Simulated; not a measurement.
# The band structure of SiF

A single layer of SiF with a hexagonal cell, 4.0 Å from its lowest to its highest nuclei; a = 3.840 Å in the plane. These bands were taken from a PBEsol calculation by the program (a plane-wave cutoff of 420 eV and 6 × 6 × 1 k-points). Dots are the computed points. Zero is the top of the valence band.

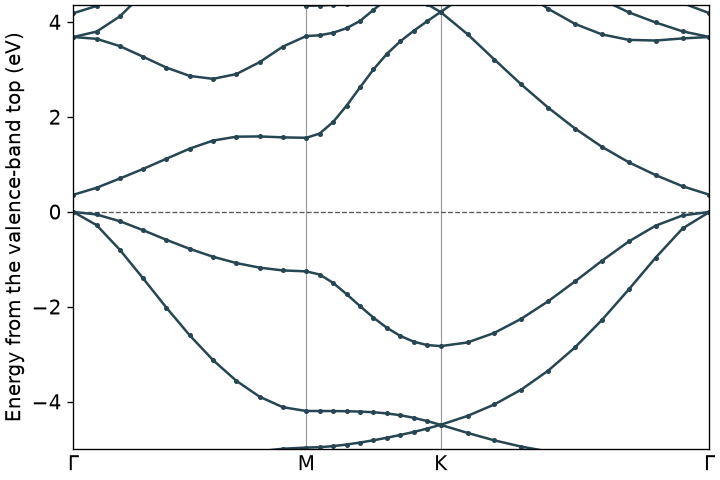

Both band edges lie at Γ on this path. The smallest gap on the path, 0.36 eV, is a vertical one to within 0.01 eV. PBEsol as a rule gives too small a gap, so the measured one is probably larger.

| point | highest filled (eV) | lowest empty (eV) | difference (eV) |
| --- | --- | --- | --- |
| Γ | 0.00 | 0.36 | 0.36 |
| M | −1.25 | 1.56 | 2.81 |
| K | −2.83 | 4.21 | 7.04 |

Run time: 1.6 s on 8 threads of Arm Neoverse V2, shared host (SCF and bands, PBEsol, SiF, 4 atoms, k-mesh 6×6×1, cutoff 420 eV).
